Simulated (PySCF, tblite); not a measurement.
# C3H8BFO2: geometry, infrared bands and NMR shifts

Aim: predict the infrared bands and NMR shifts of C3H8BFO2 (`CC(C)OB(O)F`).

Computed with tblite 0.8.0 and PySCF 2.14.0, with density-fitted response routines of our own, on a single molecule in the gas phase. Atoms are numbered from 0 throughout.

### 1 The molecule as given

15 atoms, charge 0, multiplicity 1; geometry from: force field or distance geometry start.

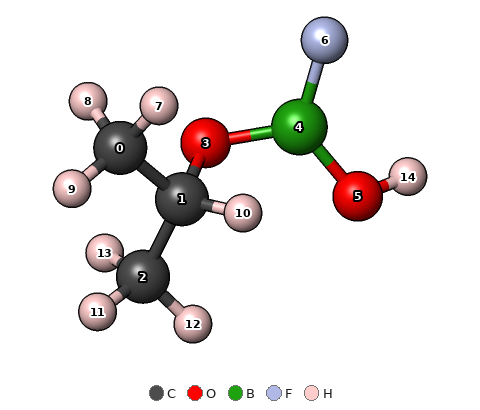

The starting geometry (carbon dark grey, oxygen red, boron green, fluorine light blue, hydrogen pink), atoms numbered.

### 2 Optimising the geometry with GFN2-xTB

Job settings and geometry (Å):

```
{"job": {"kind": "relax", "xc": "GFN2-xTB", "basis": "xTB"}, "charge": 0, "multiplicity": 1}
C     -0.863300     1.547100    -0.193000
C     -0.393100     0.151700     0.122700
C     -1.403000    -0.914600    -0.122200
O      0.654300    -0.092700    -0.776600
B      1.885500    -0.288300     0.000300
O      2.022900    -1.485200     0.777200
F      2.879300     0.757200    -0.119700
H     -0.189700     2.280100     0.326900
H     -0.645600     1.681700    -1.288800
H     -1.936900     1.714800     0.038100
H      0.066300     0.118000     1.138400
H     -2.423800    -0.611700     0.181100
H     -1.168000    -1.844500     0.432200
H     -1.422600    -1.111100    -1.234800
H      2.933200    -1.894400     0.696300
```

On the command line:

```console
$ OMP_NUM_THREADS=1 python probes_run.py task.json out
```

One launch serves the whole session: the jobs run in the order shown.

The log of the run:

```text
step      E/eV     max force
  0    -671.73095    4.326
  1    -672.32605    2.160
  2    -672.58214    1.598
  3    -672.63386    0.657
  4    -672.68557    0.573
  5    -672.73988    1.013
  6    -672.81043    1.096
  7    -672.87197    0.656
  8    -672.92110    0.710
  9    -672.96833    0.661
 10    -673.00618    0.733
 11    -673.03132    0.491
 12    -673.04768    0.384
 13    -673.05948    0.411
 14    -673.07318    0.540
 15    -673.09148    0.394
 16    -673.12411    0.396
 17    -673.14591    0.451
 18    -673.18166    0.646
 19    -673.21485    0.612
 20    -673.25438    0.467
 21    -673.28741    0.465
 22    -673.30728    0.603
 23    -673.31853    0.428
 24    -673.32684    0.672
 25    -673.33542    0.359
 26    -673.34117    0.217
 27    -673.35282    0.154
 28    -673.35741    0.167
 29    -673.36283    0.232
 30    -673.36860    0.240
 31    -673.37473    0.227
 32    -673.37952    0.200
 33    -673.38420    0.227
 34    -673.38933    0.187
 35    -673.39465    0.151
 36    -673.39813    0.134
 37    -673.40105    0.141
 38    -673.40586    0.144
 39    -673.41025    0.157
 40    -673.41339    0.128
 41    -673.41523    0.113
 42    -673.41694    0.112
 43    -673.41890    0.131
 44    -673.42093    0.109
 45    -673.42284    0.125
 46    -673.42451    0.122
 47    -673.42584    0.104
 48    -673.42686    0.087
 49    -673.42774    0.080
 50    -673.42853    0.080
 51    -673.42910    0.052
 52    -673.42942    0.052
 53    -673.42963    0.048
 54    -673.42985    0.041
 55    -673.43009    0.041
 56    -673.43031    0.035
 57    -673.43051    0.046
 58    -673.43074    0.048
 59    -673.43102    0.040
 60    -673.43127    0.034
 61    -673.43141    0.025
 62    -673.43149    0.023
 63    -673.43155    0.021
 64    -673.43160    0.020
 65    -673.43165    0.016
 66    -673.43168    0.016
 67    -673.43171    0.017
 68    -673.43176    0.022
 69    -673.43183    0.022
 70    -673.43191    0.022
 71    -673.43200    0.023
 72    -673.43209    0.025
 73    -673.43221    0.035
 74    -673.43235    0.030
 75    -673.43246    0.027
 76    -673.43254    0.019
 77    -673.43258    0.016
 78    -673.43261    0.012
 79    -673.43263    0.010
 80    -673.43264    0.009
```

The steps of the relaxation: (not every step is listed)

| step | energy from step 0 (eV) | largest force (eV/Å) |
| --- | --- | --- |
| 0 | 0.0000 | 4.3258 |
| 1 | -0.5951 | 2.1600 |
| 2 | -0.8512 | 1.5981 |
| 3 | -0.9029 | 0.6566 |
| 4 | -0.9546 | 0.5727 |
| 5 | -1.0089 | 1.0132 |
| 6 | -1.0795 | 1.0962 |
| 7 | -1.1410 | 0.6564 |
| 8 | -1.1902 | 0.7105 |
| 14 | -1.3422 | 0.5403 |
| 20 | -1.5234 | 0.4674 |
| 26 | -1.6102 | 0.2166 |
| 32 | -1.6486 | 0.1996 |
| 38 | -1.6749 | 0.1443 |
| 44 | -1.6900 | 0.1089 |
| 50 | -1.6976 | 0.0804 |
| 56 | -1.6994 | 0.0355 |
| 62 | -1.7005 | 0.0226 |
| 68 | -1.7008 | 0.0220 |
| 74 | -1.7014 | 0.0301 |
| 75 | -1.7015 | 0.0273 |
| 76 | -1.7016 | 0.0186 |
| 77 | -1.7016 | 0.0162 |
| 78 | -1.7017 | 0.0122 |
| 79 | -1.7017 | 0.0104 |
| 80 | -1.7017 | 0.0088 |

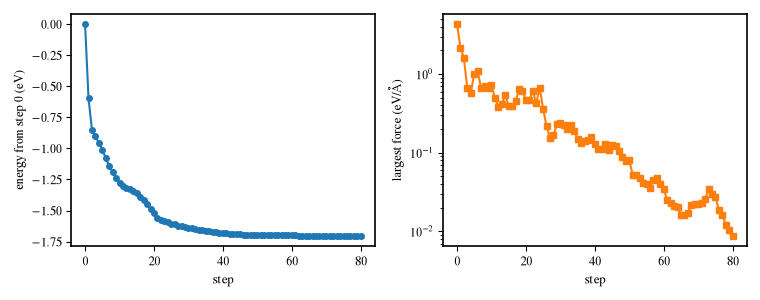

Energy and largest force along the relaxation.

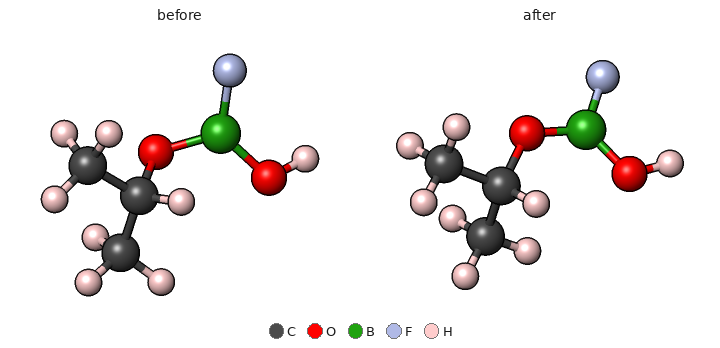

The geometry before (left) and after (right).

Distances of close pairs at the start and the end, largest changes first:

| bond | before (Å) | after (Å) | change (Å) |
| --- | --- | --- | --- |
| O3–B4 | 1.469 | 1.330 | -0.139 |
| B4–F6 | 1.447 | 1.346 | -0.101 |
| B4–O5 | 1.434 | 1.350 | -0.084 |
| O5–H14 | 1.001 | 0.957 | -0.045 |
| C2–H13 | 1.130 | 1.087 | -0.043 |
| C0–H8 | 1.125 | 1.087 | -0.039 |
| C1–C2 | 1.489 | 1.526 | +0.037 |
| C0–H7 | 1.123 | 1.086 | -0.037 |

The final coordinates are the input of the step that follows.

### 3 Harmonic vibrations with GFN2-xTB

Job settings and geometry (Å):

```
{"job": {"kind": "ir", "xc": "GFN2-xTB", "basis": "xTB"}, "charge": 0, "multiplicity": 1}
C     -1.039002     1.630360    -0.139085
C     -0.361479     0.305148     0.191823
C     -1.191858    -0.886599    -0.276511
O      0.908633     0.297852    -0.460048
B      1.928427    -0.463419    -0.075059
O      1.921092    -1.308423     0.977351
F      3.055557    -0.356389    -0.803476
H     -0.413837     2.459299     0.180570
H     -1.190681     1.706372    -1.212269
H     -1.999631     1.692506     0.364173
H     -0.196621     0.224921     1.274590
H     -2.164743    -0.873951     0.206644
H     -0.681747    -1.812669    -0.024944
H     -1.326530    -0.841635    -1.354177
H      2.748007    -1.765383     1.128505
```

The log of the run:

```text
mode    cm-1     km/mol
  1      27.7      1.27
  2     108.6      0.39
  3     133.6      1.49
  4     177.1      0.02
  5     221.3      0.29
  6     295.4      7.84
  7     363.3      5.85
  8     405.4     16.50
  9     470.7     10.14
 10     493.9      9.71
 11     515.5     32.71
 12     575.2    256.46
 13     796.6     13.35
 14     896.9     18.05
 15     937.8     55.04
 16     941.4     60.97
 17     971.1      1.80
 18     998.4      7.62
 19    1146.8     28.74
 20    1150.0      5.99
 21    1172.8     36.01
 22    1230.8    555.22
 23    1310.9     74.60
 24    1315.1     14.98
 25    1381.2    623.14
 26    1391.1     48.94
 27    1403.2      5.10
 28    1470.1      1.08
 29    1479.7      2.35
 30    1485.3      0.79
 31    1496.4      6.89
 32    2885.2     47.35
 33    3043.7      4.83
 34    3046.7      6.37
 35    3049.0     11.17
 36    3051.4     48.53
 37    3051.9     35.72
 38    3054.8     29.79
 39    3642.1     41.39
```

Which atoms move in the most intense modes:

| cm⁻¹ | km/mol | atoms |
| --- | --- | --- |
| 575 | 256.5 | B4 61 %, H14 17 %, O5 12 % |
| 938 | 55.0 | H14 30 %, H7 19 % |
| 941 | 61.0 | H14 28 %, H12 18 %, H8 11 %, H13 11 % |
| 1231 | 555.2 | B4 68 %, O5 13 %, F6 10 % |
| 1311 | 74.6 | H10 75 %, C1 14 % |
| 1381 | 623.1 | B4 58 %, O3 20 % |
| 1391 | 48.9 | H11 17 %, H13 17 %, H12 15 %, C2 13 % |
| 3051 | 48.5 | H9 40 %, H7 18 %, H11 16 %, H12 13 % |

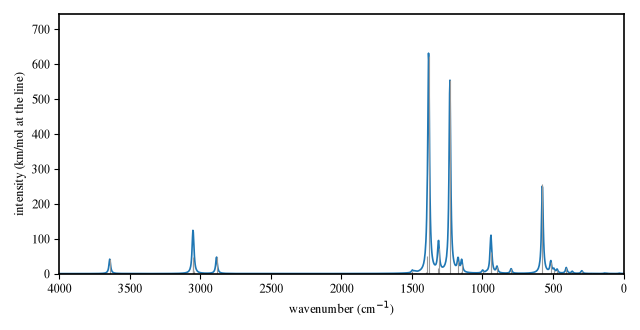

The infrared spectrum from these modes, unscaled. Lines are broadened to a width of 14 cm⁻¹ (Lorentzian).

### 4 Nuclear shieldings: PBE0/pcSseg-1

The job, as its differences from that of step 3:

```diff
@@ -1,2 +1,2 @@
-{"job": {"kind": "ir", "xc": "GFN2-xTB", "basis": "xTB"}, "charge": 0, "multiplicity": 1}
+{"job": {"kind": "nmr", "xc": "PBE0", "basis": "pcSseg-1"}, "charge": 0, "multiplicity": 1}
 C     -1.039002     1.630360    -0.139085
```

Method: GIAO PBE0/pcSseg-1 NMR shielding, non-relativistic, gas phase.

The log of the run:

```text
coarse grid: 12568 points
cycle   1  E = -393.7641489851  dE =  8.440e-01  |g| = 9.195e-01  |ddm| = 3.189e+00
cycle   2  E = -393.6698488983  dE =  9.430e-02  |g| = 1.201e+00  |ddm| = 1.148e+00
cycle   3  E = -393.9120530314  dE = -2.422e-01  |g| = 8.400e-02  |ddm| = 6.700e-01
cycle   4  E = -393.9130898712  dE = -1.037e-03  |g| = 4.139e-02  |ddm| = 6.634e-02
cycle   5  E = -393.9133702736  dE = -2.804e-04  |g| = 9.225e-03  |ddm| = 2.669e-02
cycle   6  E = -393.9133837567  dE = -1.348e-05  |g| = 2.843e-03  |ddm| = 6.694e-03
cycle   7  E = -393.9133853181  dE = -1.561e-06  |g| = 5.706e-04  |ddm| = 1.856e-03
final grid: 121832 points
cycle   8  E = -393.9787993565  dE = -4.987e-05  |g| = 1.125e-02  |ddm| = 2.330e-02
cycle   9  E = -393.9787796741  dE =  1.968e-05  |g| = 1.551e-02  |ddm| = 1.526e-02
cycle  10  E = -393.9788236971  dE = -4.402e-05  |g| = 1.245e-03  |ddm| = 8.760e-03
cycle  11  E = -393.9788240070  dE = -3.099e-07  |g| = 2.511e-04  |ddm| = 9.924e-04
cycle  12  E = -393.9788240176  dE = -1.062e-08  |g| = 9.629e-05  |ddm| = 2.100e-04
cycle  13  E = -393.9788240191  dE = -1.517e-09  |g| = 2.869e-05  |ddm| = 6.431e-05
cycle  14  E = -393.9788240193  dE = -1.461e-10  |g| = 6.867e-06  |ddm| = 2.055e-05
converged SCF energy = -393.9788240193

GIAO shielding tensors (ppm)
atom      isotropic    diamagn.    paramagn.     s11        s22        s33       span
  0 C      160.961     246.881     -85.919    143.382    153.131    186.371     42.989
  1 C      116.165     243.291    -127.126     85.359    106.086    157.050     71.691
  2 C      161.117     249.444     -88.327    142.336    154.485    186.531     44.194
  3 O      214.713     395.902    -181.189    129.318    243.817    271.003    141.684
  4 B       85.406     196.994    -111.588     70.613     82.216    103.388     32.775
  5 O      254.421     388.591    -134.170    188.761    281.442    293.062    104.301
  6 F      301.716     468.378    -166.662    193.720    349.658    361.769    168.049
  7 H       30.161      29.391       0.771     26.048     28.016     36.419     10.371
  8 H       30.385      29.737       0.649     27.357     28.681     35.118      7.762
  9 H       30.764      29.395       1.368     26.660     28.484     37.147     10.488
 10 H       27.268      32.145      -4.877     24.087     27.831     29.886      5.799
 11 H       30.751      30.359       0.392     26.614     28.373     37.265     10.651
 12 H       30.020      31.121      -1.102     25.183     29.766     35.110      9.927
 13 H       30.569      30.759      -0.190     27.880     28.567     35.260      7.380
 14 H       28.213      29.506      -1.293     21.475     23.349     39.814     18.339
```

It took 79 s on 1 thread of Intel Xeon at 2.50GHz, shared host; peak memory 0.73 GiB.

The references, computed at this level on geometries of the same kind, shield at (ppm): 1H TMS 31.72, 13C TMS 186.9, 19F CFCl3 170.9, 17O H2O 336.1, 11B BF3·OEt2 100.1. Their shielding less the atom's gives the shift. The references are single molecules in the gas phase, so shifts against H2O, NH3, PH3, H3PO4 or CFCl3 are not on the usual liquid scales and can be off by tens of ppm. Atoms listed in one row are averaged.

| atoms | environment | σ (ppm) | δ (ppm) | δ scaled to CDCl3 |
| --- | --- | --- | --- | --- |
| C1 | sp3 CH bonded to O | 116.2 | 70.8 | 67.1 |
| C0, C2 | methyl carbon | 161.0 | 25.9 | 23.3 |
| H10 | hydrogen on an sp3 CH bonded to O | 27.27 | 4.45 | 4.30 |
| H14 | hydrogen on an oxygen bonded to B | 28.21 | 3.50 | – |
| H7, H8, H9, H11, H12, H13 | hydrogen on a methyl carbon | 30.44 | 1.28 | 1.31 |
| O3 | oxygen bonded to C, B | 214.7 | 121.4 | – |
| O5 | oxygen bonded to B, H | 254.4 | 81.7 | – |
| B4 | boron bonded to F, 2 O | 85.4 | 14.7 | – |
| F6 | fluorine bonded to B | 301.7 | -130.8 | – |

The scaled column applies a straight-line fit of computed shieldings to shifts measured in CDCl3, and one for carbons that bear F (root-mean-square error 0.16 ppm for H, 1.9 ppm for C).

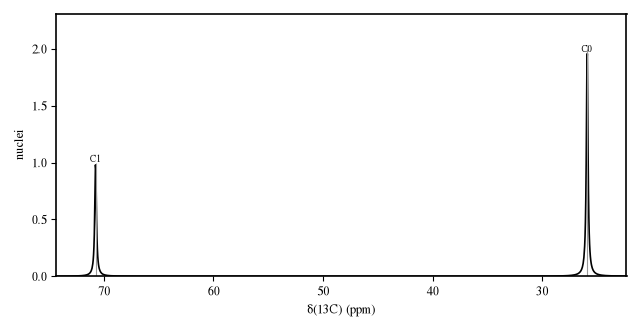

13C lines at the computed shifts, without couplings. Lines are broadened to a width of 0.18 ppm (Lorentzian).

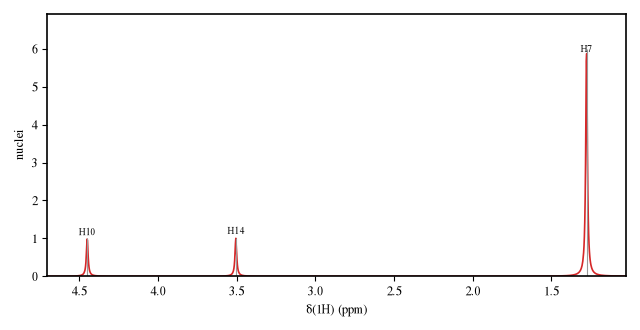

1H lines at the computed shifts, without couplings. Lines are broadened to a width of 0.01 ppm (Lorentzian).

Charges from the same density, by scheme (e):

| atoms | Mulliken | IAO | Hirshfeld | ESP fit |
| --- | --- | --- | --- | --- |
| C0, C2 | -0.23 | -0.43 | -0.12 | -0.62 |
| C1 | -0.05 | 0.11 | 0.06 | 0.66 |
| O3 | -0.48 | -0.42 | -0.18 | -0.56 |
| B4 | 0.67 | 0.71 | 0.31 | 0.86 |
| O5 | -0.43 | -0.57 | -0.26 | -0.73 |
| F6 | -0.33 | -0.36 | -0.18 | -0.36 |

Hirshfeld charges:

C0 -0.12; C1 0.06; C2 -0.12; O3 -0.18; B4 0.31; O5 -0.26; F6 -0.18; H7 0.04; H8 0.04; H9 0.05; H10 0.04; H11 0.05; H12 0.04; H13 0.04; H14 0.19

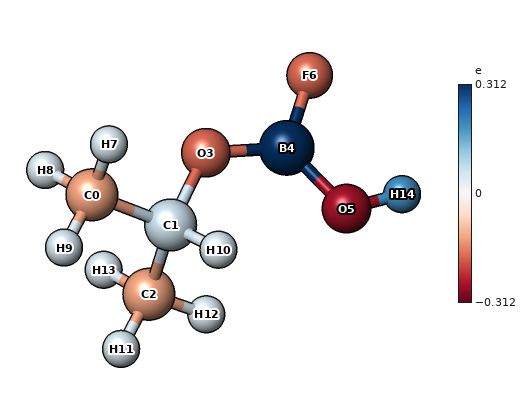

Hirshfeld charges, as colours on the atoms.

Mayer bond orders: C0–C1 1.04, C1–C2 1.04, C1–O3 0.81, O3–B4 1.21, B4–O5 1.18, B4–F6 1.06.

Orbitals, density, ELF and potential are computed afterwards from the orbital file.

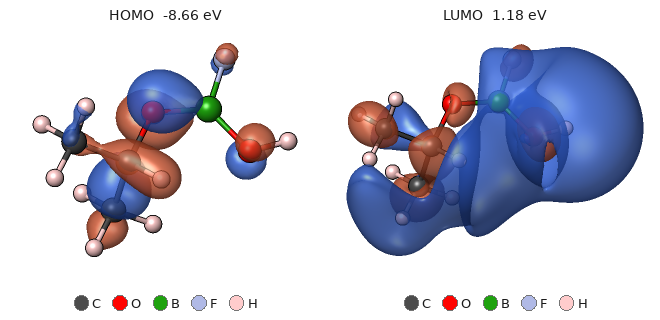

Frontier orbitals at PBE0/pcSseg-1; each surface holds 70 % of the orbital's density, blue and red mark the sign.

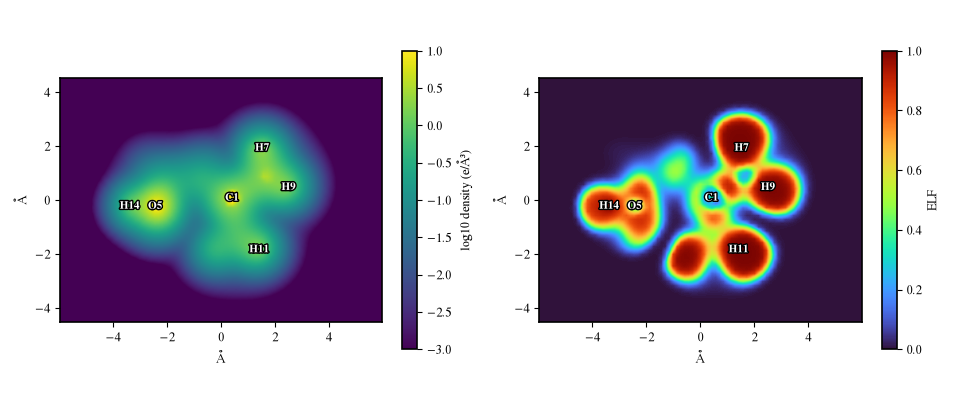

Density (left) and ELF (right) in a plane through or near 6 of the atoms.

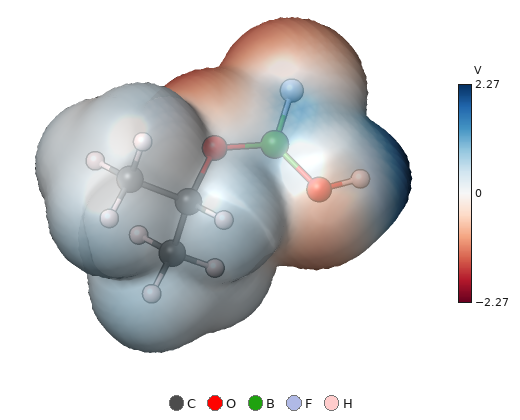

The potential that a unit positive charge feels on the 0.002 e/bohr³ surface, from -1.29 V near O3 to 2.27 V near H14.

### 5 Results

| quantity | value |
| --- | --- |
| strongest single infrared mode (GFN2-xTB) | 1381 cm⁻¹, 623 km/mol |
| zero-point energy (GFN2-xTB) | 73.7 kcal/mol |
| 13C shifts against TMS (PBE0/pcSseg-1, means over atoms taken as alike) | 70.8, 25.9 ppm |
| 1H shifts against TMS (PBE0/pcSseg-1, means over atoms taken as alike) | 4.45, 3.50, 1.28 ppm |
| 17O shifts against H2O (PBE0/pcSseg-1) | 121.4, 81.7 ppm |
| 11B shifts against BF3·OEt2 (PBE0/pcSseg-1) | 14.7 ppm |
| 19F shifts against CFCl3 (PBE0/pcSseg-1) | -130.8 ppm |
| surface potential, least and greatest | -1.29 V and 2.27 V |

What this shows: The optimisation took 80 steps and gained 1.702 eV; among the close pairs (by a distance rule), O3–B4 changed most, from 1.469 to 1.330 Å. All 39 modes are real, so the xTB geometry is a minimum. The strongest single mode, at 1381 cm⁻¹, moves mainly B4. GFN2-xTB is a fitted tight-binding method: band positions and strengths are rough. Its intensities can rank the bands wrongly. The most deshielded hydrogen is H10 (hydrogen on an sp3 CH bonded to O), at 4.45 ppm: its carbon carries O, which withdraws density. At PBE0/pcSseg-1: Shielding is most anisotropic at F6 (span 168 ppm, paramagnetic term -167 ppm).
